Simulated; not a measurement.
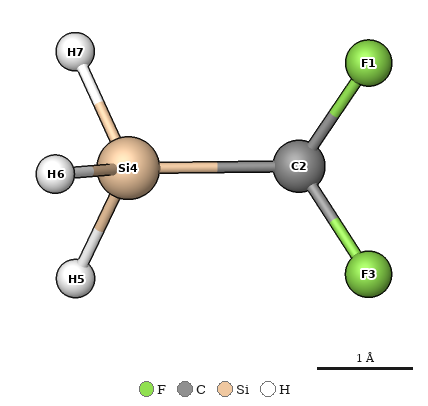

This is the input geometry for a relaxation of CH₃F₂Si (charge −1). A ball-and-stick model, seen face on.

All numbers below come from RKS PBE0-D4/def2-TZVPD.

Input file:
```yaml
crystal:
  periodic: [false, false, false]
  atoms:
    - {symbol: F, position_ang: [1.345450, -1.222390, 1.126030]}
    - {symbol: C, position_ang: [0.339880, -1.095050, 0.110480]}
    - {symbol: F, position_ang: [-0.716370, -1.907640, 0.643930]}
    - {symbol: Si, position_ang: [-0.154090, 0.645530, -0.258270]}
    - {symbol: H, position_ang: [-1.152090, 0.535930, -1.352810]}
    - {symbol: H, position_ang: [-0.723050, 1.765550, 0.563830]}
    - {symbol: H, position_ang: [1.060280, 1.278070, -0.833190]}
basis:
  gaussian: {orbitals: def2-TZVPD}
total_charge: -1
hamiltonian: {xc: pbe0, dispersion: d4}
relax: {f_tol: 0.005, max_steps: 200}
```

Run as
```bash
dft run in.yaml --threads 2 --pin off --events-out ev --progress --plain --max-ram 4352MiB
```

> Predict the outcome.

The largest move after the best rigid fit is that of H6, 0.097 Å. Largest moves by element: H 0.097 Å, F 0.049 Å, C 0.046 Å, Si 0.041 Å. Near-neighbour distances that change, for instance: Si4–H6 1.501 → 1.542 Å, C2–Si4 1.847 → 1.876 Å, Si4–H5 1.485 → 1.500 Å, C2–F3 1.435 → 1.422 Å. Bond angles that change, for instance: C2–Si4–H6 134.0° → 129.1°, F1–C2–Si4 114.4° → 111.4°. After 5 accepted moves (6 points after the start) the energy has fallen by 4.08 kJ/mol. Largest force component: 0.78 eV/Å at the start, 0.0016 eV/Å at the end. The line search rejected the trial step at point 3 of the run, counted from 0.

Final geometry:

```xyz
7

F     1.3236   -1.1824    1.1449
C     0.3555   -1.1377    0.1044
F    -0.7293   -1.8681    0.6626
Si   -0.1409    0.6274   -0.2923
H    -1.1579    0.5541   -1.3925
H    -0.7213    1.7084    0.6423
H     1.0703    1.2983   -0.8694
```

After the run, drawn alike:

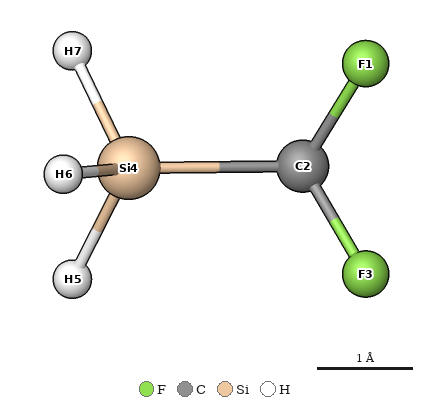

Run time: the PBE0-D4/def2-TZVPD relaxation behind this (7 atoms in its input) took 27 s of wall time on 2 threads of Arm Neoverse V2. The host was shared, and the program was a development build.
